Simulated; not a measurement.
## Run report: LuHg, geometry relaxation

System: LuHg (2 atoms in the cell).
Method: DFT, PBE, plane waves, PAW, no spin polarisation.

The structure was built on a prototype by a generator; it need not be a known phase.

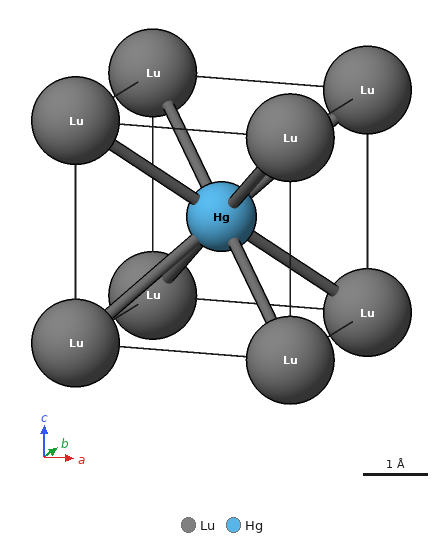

The input geometry (ball-and-stick view of the cell of the calculation, seen slightly off an axis). An atom can appear more than once, as a periodic image. Near neighbours in the periodic cell (some may lie outside the picture): Lu has 8 Hg at 3.13 Å; Hg has 8 Lu at 3.13 Å.

### Summary

- outcome: converged
- space group (tolerance 0.01 Å): Pm-3m (221)
- electrons treated: 45
- free energy: −28546.7613 eV
- Fermi energy: 16.152 eV
- gap on the k-point mesh: none (metallic)
- pressure: 0.01 GPa
- final volume: 48.74 Å³
- largest force (length of the vector) at the end: under 0.001 eV/Å
- final cell: a = 3.653 Å, b = 3.653 Å, c = 3.653 Å, α = 90.00°, β = 90.00°, γ = 90.00°
- hardware: 8 threads of AMD EPYC (Zen 5), 32 GiB of memory available, shared host
- wall time: 1.2 s (CPU time 7 s)
- peak memory: 0.49 GiB

### Notes

Settings chosen away from the usual ones: scf.lower_state_search set to light. Spin–orbit coupling is left out, which matters for Hg.

### Input file
```yaml
crystal:
  lattice:
    - [3.61898117, 0.0, 0.0]
    - [0.0, 3.61898117, 0.0]
    - [0.0, 0.0, 3.61898117]
  atoms:
    - { symbol: Lu, position: [0.0, 0.0, 0.0] }
    - { symbol: Hg, position: [0.5, 0.5, 0.5] }
basis:
  ecutwfc: 420
kpoints:
  mp_grid: { grid: [8, 8, 8] }
hamiltonian:
  xc: pbe
scf:
  occupations: { method: gaussian, width: 0.05 }
  lower_state_search: light
output:
  forces: true
  eigenvalues: true
  stress: true
relax:
  adjacent_minimum: "off"
  f_tol: 0.005
  max_steps: 80
  cell: { stress_tol: 0.05 }
```

Launched with:
```bash
dft run input.yaml --threads 8 --pin off --max-ram 14336MiB --backend cpu --events-out ev --progress --plain --runs-dir out
```

### Log
```
Engine: dft, x86_64-unknown-linux-gnu
Pseudopotentials: kind: paw
Pseudopotential: Lu, paw, valence charge 25, recommended cutoff 420 eV (normal), Lu.paw
Pseudopotential: Hg, paw, valence charge 20, recommended cutoff 420 eV (normal), Hg.paw
Functional definition: PBE
  parameter kappa = 0.804
  parameter beta = 0.06672455060314922
  exchange = pbe_x(kappa = kappa, mu = beta*pi^2/3)
  correlation = pbe_c(beta = beta)
Crystal: 2 atoms, lattice volume = 47.398 Å³
Basis set: ecut = 420 eV, 925 PW (Γ), exchange–correlation on 50×50×50 points (8 copies of the dense FFT grid, shifted against one another)
Bands: 27, of which v1, the nominal top of the filled ones, is band 23 counted from 1 (22 counted from 0)
Symmetry: 48 space group operations
Space group: Pm-3m (ITA 221), of the structure as read, at distance tolerance 3.6e-5 Å
k-points: 35 of 512
Non-local potential: Lu, projectors of the file, l = 0: 3, l = 1: 2, l = 2: 2, l = 3: 3
Non-local potential: Hg, projectors of the file, l = 0: 3, l = 1: 2, l = 2: 2, l = 3: 1
PAW form: soft (Blöchl's): semilocal exchange-correlation on the pseudo side does not see the compensation charge
PAW one-centre angular grid: Lu, 590 points (default); XC on 64 Gauss nodes
PAW one-centre angular grid: Hg, 590 points (default); XC on 64 Gauss nodes
Initial density: superposition of atomic densities (neutral atoms: chi_scale 0, normalization atom), corrected by the library's trained network
Initial wavefunctions: pseudopotential atomic-orbital guess
Functional: x = pbe(κ = 0.804, μ = 0.2195149727645171), c = pbe(β = 0.06672455060314922)
SCF iter   1: F=—  HF=-28546.753722 eV  |F-HF|=—  |Δ(HF+E_count)|=         —  Δρ=8.90e-4  dr2=5.00e-4  ethr=1.77e-3  ⟨swp⟩=5.3  Hψ=4713  notcnv=0
preconditioner: auto → Kerker (q_TF=auto, 2.705 Å⁻¹)  [metal: Δε(μ)=0.045 eV  Ē_g=12.237 eV  σ=0.050 eV  W_gap=0.47  n_scr=18 (ndim 8)  ℏωp=31.9 eV  f_vac=0.000  D(μ)=2.82/eV (n_scr^D=26)]
SCF iter   2: F=—  HF=-28546.752735 eV  |F-HF|=—  |Δ(HF+E_count)|=   9.87e-4  Δρ=6.23e-4  dr2=2.39e-4  ethr=1.11e-6  ⟨swp⟩=3.2  Hψ=2831  notcnv=0  defer=6
SCF iter   3: F=—  HF=-28546.752727 eV  |F-HF|=—  |Δ(HF+E_count)|=   8.15e-6  Δρ=3.73e-4  dr2=1.11e-4  ethr=5.31e-7  ⟨swp⟩=2.5  Hψ=1790  notcnv=0  defer=6
SCF iter   4: F=—  HF=-28546.752657 eV  |F-HF|=—  |Δ(HF+E_count)|=   7.03e-5  Δρ=1.12e-4  dr2=4.37e-6  ethr=2.46e-7  ⟨swp⟩=2.3  Hψ=1728  notcnv=0  defer=6
SCF iter   5: F=—  HF=-28546.752647 eV  |F-HF|=—  |Δ(HF+E_count)|=   9.88e-6  Δρ=3.59e-5  dr2=4.19e-7  ethr=9.72e-9  ⟨swp⟩=3.4  Hψ=2120  notcnv=0  defer=6
SCF iter   6: F=—  HF=-28546.752647 eV  |F-HF|=—  |Δ(HF+E_count)|=   2.16e-8  Δρ=1.31e-5  dr2=5.87e-8  ethr=2.22e-10  ⟨swp⟩=9.6  Hψ=6024  notcnv=0
SCF iter   7: F=-28546.752647 eV  HF=-28546.752647 eV  |F-HF|=6.40e-10  |Δ(HF+E_count)|=   2.24e-8  Δρ=3.09e-6  dr2=3.82e-9  ethr=1.30e-10  ⟨swp⟩=5.3  Hψ=4058  notcnv=0
SCF 1 converged in 7 iterations: F = -28546.752647 eV  dr2 = 3.82e-9
  greatest PAW one-centre occupation: 1.000 electrons in one spin orbital (limit 2), on the Hg atom at site 1 (counted from 0), in its partial waves of l = 0
relax step   1: F+E_penalty+E_count = -28546.75264666 eV  Δ(F+E_penalty+E_count) = +0.000e0 eV  max|allowed force component| = 6.311e-30 eV/Å  Δτ_max = 0.0000 Å  P = +2.114 GPa  Ω = 47.398 Å³  (7 SCF iters, dr2 threshold 1.00e-7 eV, accepted)
Crystal: 2 atoms, lattice volume = 49.699 Å³
Basis set: ecut = 420 eV, 949 PW (Γ), exchange–correlation on 50×50×50 points (8 copies of the dense FFT grid, shifted against one another)
Initial density: handed on by an earlier stage of this run
Initial wavefunctions: those handed on with the density
iter 1 solved again at ethr=7.92e-5 eV; its pass at ethr=3.10e-3 eV (dr2=3.56e-2 eV) is discarded
SCF iter   1: F=—  HF=-28546.768481 eV  |F-HF|=—  |Δ(HF+E_count)|=         —  Δρ=5.72e-3  dr2=3.64e-2  ethr=7.92e-5  ⟨swp⟩=2.1  Hψ=6844  notcnv=0
preconditioner: auto → Kerker (q_TF=auto, 2.684 Å⁻¹)  [metal: Δε(μ)=0.032 eV  Ē_g=12.153 eV  σ=0.050 eV  W_gap=0.34  n_scr=18 (ndim 8)  ℏωp=31.2 eV  f_vac=0.000  D(μ)=2.94/eV (n_scr^D=26)]
SCF iter   2: F=—  HF=-28546.759875 eV  |F-HF|=—  |Δ(HF+E_count)|=   8.61e-3  Δρ=3.33e-3  dr2=1.41e-2  ethr=7.92e-5  ⟨swp⟩=1.8  Hψ=1104  notcnv=0
SCF iter   3: F=—  HF=-28546.757170 eV  |F-HF|=—  |Δ(HF+E_count)|=   2.71e-3  Δρ=2.20e-3  dr2=1.92e-3  ethr=3.14e-5  ⟨swp⟩=2.1  Hψ=1644  notcnv=0
SCF iter   4: F=—  HF=-28546.756910 eV  |F-HF|=—  |Δ(HF+E_count)|=   2.60e-4  Δρ=1.08e-3  dr2=3.28e-4  ethr=4.26e-6  ⟨swp⟩=3.0  Hψ=2245  notcnv=0  defer=1
SCF iter   5: F=—  HF=-28546.756632 eV  |F-HF|=—  |Δ(HF+E_count)|=   2.78e-4  Δρ=7.57e-4  dr2=4.30e-4  ethr=7.29e-7  ⟨swp⟩=3.0  Hψ=2401  notcnv=0  defer=1
SCF iter   6: F=—  HF=-28546.756502 eV  |F-HF|=—  |Δ(HF+E_count)|=   1.29e-4  Δρ=1.42e-4  dr2=7.20e-6  ethr=7.29e-7  ⟨swp⟩=2.2  Hψ=1674  notcnv=0  defer=1
SCF iter   7: F=—  HF=-28546.756498 eV  |F-HF|=—  |Δ(HF+E_count)|=   4.59e-6  Δρ=6.98e-5  dr2=2.10e-6  ethr=1.60e-8  ⟨swp⟩=2.6  Hψ=1808  notcnv=0  defer=1
SCF iter   8: F=-28546.756497 eV  HF=-28546.756497 eV  |F-HF|=1.14e-7  |Δ(HF+E_count)|=   5.02e-7  Δρ=9.87e-6  dr2=5.13e-8  ethr=4.44e-10  ⟨swp⟩=8.6  Hψ=6747  notcnv=0
SCF 2 converged in 8 iterations: F = -28546.756497 eV  dr2 = 5.13e-8
relax step   2: F+E_penalty+E_count = -28546.75649724 eV  Δ(F+E_penalty+E_count) = -3.851e-3 eV  max|allowed force component| = 1.072e-29 eV/Å  Δτ_max = 0.0000 Å  P = -1.307 GPa  Ω = 49.699 Å³  energy of the carried Pulay correction = -8.126e-4 eV  (8 SCF iters, dr2 threshold 2.00e-7 eV, accepted)
Crystal: 2 atoms, lattice volume = 48.794 Å³
iter 1 solved again at ethr=1.21e-5 eV; its pass at ethr=3.10e-3 eV (dr2=5.45e-3 eV) is discarded
SCF iter   1: F=—  HF=-28546.762489 eV  |F-HF|=—  |Δ(HF+E_count)|=         —  Δρ=2.28e-3  dr2=5.56e-3  ethr=1.21e-5  ⟨swp⟩=2.6  Hψ=5817  notcnv=0
preconditioner: auto → Kerker (q_TF=auto, 2.692 Å⁻¹)  [metal: Δε(μ)=0.037 eV  Ē_g=12.166 eV  σ=0.050 eV  W_gap=0.40  n_scr=18 (ndim 8)  ℏωp=31.4 eV  f_vac=0.000  D(μ)=3.01/eV (n_scr^D=26)]
SCF iter   2: F=—  HF=-28546.761225 eV  |F-HF|=—  |Δ(HF+E_count)|=   1.26e-3  Δρ=1.24e-3  dr2=1.92e-3  ethr=1.21e-5  ⟨swp⟩=1.8  Hψ=1071  notcnv=0
SCF iter   3: F=—  HF=-28546.760813 eV  |F-HF|=—  |Δ(HF+E_count)|=   4.12e-4  Δρ=6.59e-4  dr2=1.58e-4  ethr=4.28e-6  ⟨swp⟩=2.0  Hψ=1465  notcnv=0
SCF iter   4: F=—  HF=-28546.760866 eV  |F-HF|=—  |Δ(HF+E_count)|=   5.24e-5  Δρ=4.40e-4  dr2=6.21e-5  ethr=3.52e-7  ⟨swp⟩=3.0  Hψ=2102  notcnv=0
SCF iter   5: F=—  HF=-28546.760784 eV  |F-HF|=—  |Δ(HF+E_count)|=   8.14e-5  Δρ=2.57e-4  dr2=4.49e-5  ethr=1.38e-7  ⟨swp⟩=3.0  Hψ=2061  notcnv=0
SCF iter   6: F=—  HF=-28546.760770 eV  |F-HF|=—  |Δ(HF+E_count)|=   1.40e-5  Δρ=6.81e-5  dr2=2.14e-6  ethr=9.98e-8  ⟨swp⟩=2.0  Hψ=1702  notcnv=0
SCF iter   7: F=—  HF=-28546.760770 eV  |F-HF|=—  |Δ(HF+E_count)|=   6.90e-7  Δρ=2.22e-5  dr2=2.56e-7  ethr=4.76e-9  ⟨swp⟩=2.7  Hψ=1870  notcnv=0
SCF iter   8: F=-28546.760770 eV  HF=-28546.760770 eV  |F-HF|=9.82e-9  |Δ(HF+E_count)|=   4.94e-8  Δρ=3.61e-6  dr2=8.00e-9  ethr=4.44e-10  ⟨swp⟩=8.4  Hψ=5642  notcnv=0
SCF 3 converged in 8 iterations: F = -28546.760770 eV  dr2 = 8.00e-9
relax step   3: F+E_penalty+E_count = -28546.76076955 eV  Δ(F+E_penalty+E_count) = -4.272e-3 eV  max|allowed force component| = 1.157e-29 eV/Å  Δτ_max = 0.0000 Å  P = -0.073 GPa  Ω = 48.794 Å³  energy of the carried Pulay correction = -4.976e-4 eV  (8 SCF iters, dr2 threshold 2.00e-7 eV, accepted)
Crystal: 2 atoms, lattice volume = 48.742 Å³
iter 1 solved again at ethr=3.23e-8 eV; its pass at ethr=3.10e-3 eV (dr2=1.45e-5 eV) is discarded
SCF iter   1: F=—  HF=-28546.760817 eV  |F-HF|=—  |Δ(HF+E_count)|=         —  Δρ=1.33e-4  dr2=1.96e-5  ethr=3.23e-8  ⟨swp⟩=3.2  Hψ=5485  notcnv=0
preconditioner: auto → Kerker (q_TF=auto, 2.692 Å⁻¹)  [metal: Δε(μ)=0.020 eV  Ē_g=12.175 eV  σ=0.050 eV  W_gap=0.22  n_scr=18 (ndim 8)  ℏωp=31.5 eV  f_vac=0.000  D(μ)=3.07/eV (n_scr^D=26)]
SCF iter   2: F=—  HF=-28546.760819 eV  |F-HF|=—  |Δ(HF+E_count)|=   1.78e-6  Δρ=6.90e-5  dr2=6.11e-6  ethr=3.23e-8  ⟨swp⟩=2.2  Hψ=1265  notcnv=0
SCF iter   3: F=—  HF=-28546.760800 eV  |F-HF|=—  |Δ(HF+E_count)|=   1.93e-5  Δρ=2.85e-5  dr2=4.53e-7  ethr=1.36e-8  ⟨swp⟩=2.0  Hψ=1481  notcnv=0
SCF iter   4: F=—  HF=-28546.760799 eV  |F-HF|=—  |Δ(HF+E_count)|=   1.43e-7  Δρ=2.21e-5  dr2=1.50e-7  ethr=1.01e-9  ⟨swp⟩=3.0  Hψ=2117  notcnv=0
SCF iter   5: F=—  HF=-28546.760799 eV  |F-HF|=—  |Δ(HF+E_count)|=   1.28e-7  Δρ=7.04e-6  dr2=2.76e-8  ethr=3.33e-10  ⟨swp⟩=3.4  Hψ=2150  notcnv=0
SCF iter   6: F=-28546.760799 eV  HF=-28546.760799 eV  |F-HF|=2.40e-9  |Δ(HF+E_count)|=   7.81e-9  Δρ=3.09e-6  dr2=3.43e-9  ethr=2.93e-11  ⟨swp⟩=7.6  Hψ=5436  notcnv=0
SCF 4 converged in 6 iterations: F = -28546.760799 eV  dr2 = 3.43e-9
relax step   4: F+E_penalty+E_count = -28546.76079925 eV  Δ(F+E_penalty+E_count) = -2.971e-5 eV  max|allowed force component| = 1.742e-30 eV/Å  Δτ_max = 0.0000 Å  P = +0.003 GPa  Ω = 48.742 Å³  energy of the carried Pulay correction = -4.792e-4 eV  (6 SCF iters, dr2 threshold 1.32e-8 eV, accepted)
Initial wavefunctions: pseudopotential atomic-orbital guess (no wavefunctions were taken with the density)
iter 1 solved again at ethr=6.30e-9 eV; its pass at ethr=3.10e-3 eV (dr2=2.83e-6 eV) is discarded
SCF iter   1: F=—  HF=-28546.761174 eV  |F-HF|=—  |Δ(HF+E_count)|=         —  Δρ=2.42e-4  dr2=8.29e-7  ethr=6.30e-9  ⟨swp⟩=5.4  Hψ=9133  notcnv=0
preconditioner: auto → Kerker (q_TF=auto, 2.692 Å⁻¹)  [metal: Δε(μ)=0.018 eV  Ē_g=12.175 eV  σ=0.050 eV  W_gap=0.20  n_scr=18 (ndim 8)  ℏωp=31.5 eV  f_vac=0.000  D(μ)=3.07/eV (n_scr^D=26)]
SCF iter   2: F=—  HF=-28546.761248 eV  |F-HF|=—  |Δ(HF+E_count)|=   7.43e-5  Δρ=1.24e-4  dr2=3.08e-7  ethr=1.84e-9  ⟨swp⟩=2.1  Hψ=1675  notcnv=0
SCF iter   3: F=—  HF=-28546.761272 eV  |F-HF|=—  |Δ(HF+E_count)|=   2.39e-5  Δρ=6.03e-5  dr2=5.59e-8  ethr=6.85e-10  ⟨swp⟩=2.4  Hψ=1778  notcnv=0
SCF iter   4: F=—  HF=-28546.761279 eV  |F-HF|=—  |Δ(HF+E_count)|=   7.37e-6  Δρ=2.53e-6  dr2=1.15e-9  ethr=1.24e-10  ⟨swp⟩=2.2  Hψ=1823  notcnv=0
SCF iter   5: F=—  HF=-28546.761279 eV  |F-HF|=—  |Δ(HF+E_count)|=   3.00e-9  Δρ=6.64e-7  dr2=7.67e-11  ethr=2.55e-12  ⟨swp⟩=2.9  Hψ=2078  notcnv=0
SCF iter   6: F=-28546.761279 eV  HF=-28546.761279 eV  |F-HF|=6.55e-11  |Δ(HF+E_count)|=  3.64e-11  Δρ=2.55e-7  dr2=1.32e-11  ethr=1.00e-12  ⟨swp⟩=8.9  Hψ=6639  notcnv=0
SCF 5 converged in 6 iterations: F = -28546.761279 eV  dr2 = 1.32e-11
relax step   5: F+E_penalty+E_count = -28546.76127918 eV  Δ(F+E_penalty+E_count) = -4.799e-4 eV  max|allowed force component| = 1.019e-29 eV/Å  Δτ_max = 0.0000 Å  P = +0.006 GPa  Ω = 48.742 Å³  stress off target by 5.73e-3 GPa  SCF on the basis re-selected at this cell (its energy is not comparable with the rows above)  (6 SCF iters)
```

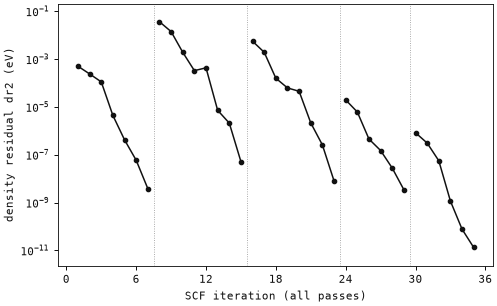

Convergence of the self-consistent field: density residual dr2 against the SCF iteration. The dotted lines part the SCF passes of the relaxation: geometry steps, rejected trials and re-solves on a re-selected basis. The 5 passes take 6 to 8 iterations each, 35 in all.

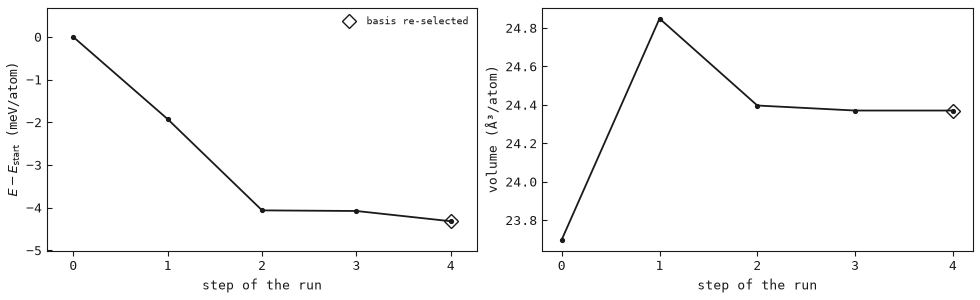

Progress of the relaxation, step by step (the first geometry is step 0 here and step 1 in the log).

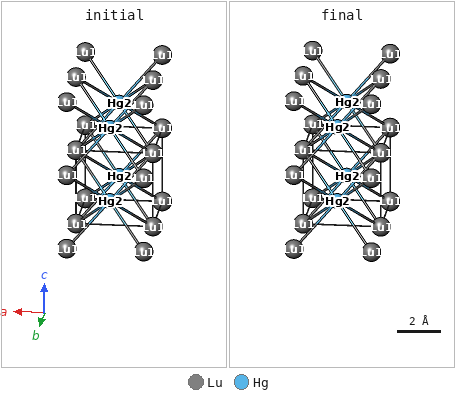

Before (left) and after (right) the relaxation, at one scale (ball-and-stick view of the cell of the calculation, repeated 1 × 2 × 2, seen at an oblique angle). The atoms keep their places relative to the cell (all moves are under 0.005 Å). Cell: a = b = c 3.619 → 3.653 Å (+0.9 %). Volume +2.8 %. Among the contacts that change: Lu1–Hg2 3.134 → 3.163 Å. The space group stays Pm-3m (No. 221). The energy falls by 4.1 meV per atom in 3 geometry steps. All forces vanish by symmetry, so only the cell relaxes. Pressure: 2.11 GPa at the start and 0.01 GPa at the end. A last SCF at the same geometry on a re-selected plane-wave basis shifts the energy by −0.2 meV per atom. (Atoms are counted from 1 in the order of the input.)

```
basis re-selected at this cell: Δ(F+E_penalty+E_count) = -4.799e-4 eV, ΔP = +0.003 GPa vs the last step (what re-selecting the basis moved, of the pressure what is left beyond the Pulay correction that the steps carried, after the strain that the cell walked since its last selection, with what the two solves' SCF thresholds leave and, on support functions, any second-order correction that the steps lacked; it is no measure of the basis error at this ecutwfc). This SCF's stress stands 5.73e-3 GPa from its target on what of the cell is left free (relax.cell.stress_tol is 5.00e-2 GPa) and its largest allowed force component is 1.02e-29 eV/Å (relax.f_tol is 5.00e-3 eV/Å): within both
SCF converged after 6 iterations
Free energy (F): -28546.761279 eV
Harris-Foulkes:  -28546.761279 eV  (|F-HF|=6.55e-11)
Internal energy: -28546.757439 eV  (E = F + TS)
E sigma→0 (E₀):  -28546.759359 eV
Entropy (-TS):   -0.003840 eV (-1.920 meV/atom)
Fermi energy:    16.151658 eV
--- Per-component energies (eV) ---
  E_band       = -338.167499
  E_kinetic    = 1020.742748
  E_local      = -8891.107509  (includes V_loc(G=0)·N_el)
  E_nonlocal   = 645.381851
  E_hartree    = 3747.023752
  E_xc         = -439.766425
  E_vxc        = -522.194450  (∫ρ·V_xc dr)
  E_paw        = -17316.260890  (= ΣΔE_a)
  E_vpaw       = -85.038392  (= ΣTr[D̂ρ^β])
  E_aug_tail   = 0.000950  (compensation charges beyond the density's cutoff)
  E_ewald      = -7312.771917
  E_smearing   = -0.003840  (= −TS)
  E_closure    = -0.000000  (closes the sum)
  Σ components = -28546.761279   (vs F -28546.761279, Δ=0.00e0)
--- Forces (eV/Å), atoms counted from 1 ---
  atom   1  Lu    -0.00000000    -0.00000000    -0.00000000
  atom   2  Hg    -0.00000000     0.00000000    -0.00000000
  max |Σ_I F_I| component: 1.96e-29 eV/Å
--- Stress (GPa, compression-positive) ---
        0.005728      -0.000000      -0.000000
       -0.000000       0.005728       0.000000
       -0.000000       0.000000       0.005728
  P = ⅓ Tr σ = 0.0057 GPa (0.057 kbar)
--- Band table (eV; the first three rows and the last of 35) ---
  k-point 0: bands = ["-99.4096", "-47.8142", "-47.8142", "-47.8142", "-40.8277", "-11.4267", "-11.4267", "-11.4267", "7.5435", "8.2601", "8.2601", "8.8743", "8.8743", "8.8743", "10.4412", "10.4412", "10.4412", "10.4459", "10.4459", "10.4459", "10.4629", "16.5976", "16.5976", "20.4141", "20.4141", "20.4141", "20.5015"]
  k-point 1: bands = ["-99.4096", "-47.8146", "-47.8141", "-47.8141", "-40.8270", "-11.4503", "-11.4250", "-11.4250", "7.7693", "8.2799", "8.3428", "8.8494", "8.8494", "8.8782", "10.4407", "10.4446", "10.4446", "10.4451", "10.4520", "10.4520", "10.4697", "16.3795", "16.5590", "19.1931", "19.1931", "19.5142", "20.3709"]
  k-point 2: bands = ["-99.4096", "-47.8157", "-47.8141", "-47.8141", "-40.8254", "-11.5070", "-11.4211", "-11.4211", "8.2708", "8.3282", "8.7123", "8.7910", "8.7910", "8.8877", "10.4305", "10.4526", "10.4526", "10.4552", "10.4666", "10.4666", "10.4862", "15.1180", "16.4628", "18.2153", "18.2153", "19.3642", "20.2673"]
  k-point 34: bands = ["-99.4095", "-47.8167", "-47.8167", "-47.8167", "-40.8145", "-11.5484", "-11.5484", "-11.5484", "8.4711", "8.4711", "8.4711", "9.3036", "9.3036", "10.3846", "10.4381", "10.4381", "10.4381", "10.4660", "10.4660", "10.4660", "14.1944", "14.1944", "14.1944", "14.4661", "21.1456", "21.1456", "21.1456"]
--- Relaxed structure (4 steps of the walk, 4 accepted, 1 SCFs on fresh bases) ---
  F+E_penalty+E_count = -28546.76127918 eV   max|allowed force component| = 1.019e-29 eV/Å   (the final SCF, on the basis selected at the relaxed cell)
  cell:  # Å, volume = 48.7415 Å³
    - [3.652860641424689, 8.827178911774831e-35, 5.135813185032629e-34]
    - [3.450624483693797e-34, 3.652860641424689, 6.419766481290786e-35]
    - [6.419766481290786e-34, 6.419766481290786e-35, 3.652860641424689]
  atoms:
    - { symbol: Lu, position: [-5.765225096259034e-35, 8.31522850429414e-37, 1.1086971338951293e-36] }
    - { symbol: Hg, position: [0.5, 0.5, 0.5] }
```

### Trajectory as extended XYZ (Å, eV, eV/Å), 5 frames, from step=1 to step=5
```
2
Lattice="3.6190 0.0000 0.0000 0.0000 3.6190 0.0000 0.0000 0.0000 3.6190" Properties=species:S:1:pos:R:3:forces:R:3 step=1 energy=-28546.75265 pressure_GPa=2.11
Lu    0.0000    0.0000    0.0000    0.0000   0.0000   0.0000
Hg    1.8095    1.8095    1.8095    0.0000   0.0000   0.0000
2
Lattice="3.6766 0.0000 0.0000 0.0000 3.6766 0.0000 0.0000 0.0000 3.6766" Properties=species:S:1:pos:R:3:forces:R:3 step=2 energy=-28546.75650 pressure_GPa=-1.31
Lu    0.0000    0.0000    0.0000    0.0000   0.0000   0.0000
Hg    1.8383    1.8383    1.8383    0.0000   0.0000   0.0000
2
Lattice="3.6542 0.0000 0.0000 0.0000 3.6542 0.0000 0.0000 0.0000 3.6542" Properties=species:S:1:pos:R:3:forces:R:3 step=3 energy=-28546.76077 pressure_GPa=-0.07
Lu    0.0000    0.0000    0.0000    0.0000   0.0000   0.0000
Hg    1.8271    1.8271    1.8271    0.0000   0.0000   0.0000
2
Lattice="3.6529 0.0000 0.0000 0.0000 3.6529 0.0000 0.0000 0.0000 3.6529" Properties=species:S:1:pos:R:3:forces:R:3 step=4 energy=-28546.76080 pressure_GPa=0.00
Lu    0.0000    0.0000    0.0000    0.0000   0.0000   0.0000
Hg    1.8264    1.8264    1.8264    0.0000   0.0000   0.0000
2
Lattice="3.6529 0.0000 0.0000 0.0000 3.6529 0.0000 0.0000 0.0000 3.6529" Properties=species:S:1:pos:R:3:forces:R:3 step=5 energy=-28546.76128 pressure_GPa=0.01
Lu    0.0000    0.0000    0.0000    0.0000   0.0000   0.0000
Hg    1.8264    1.8264    1.8264    0.0000   0.0000   0.0000
```
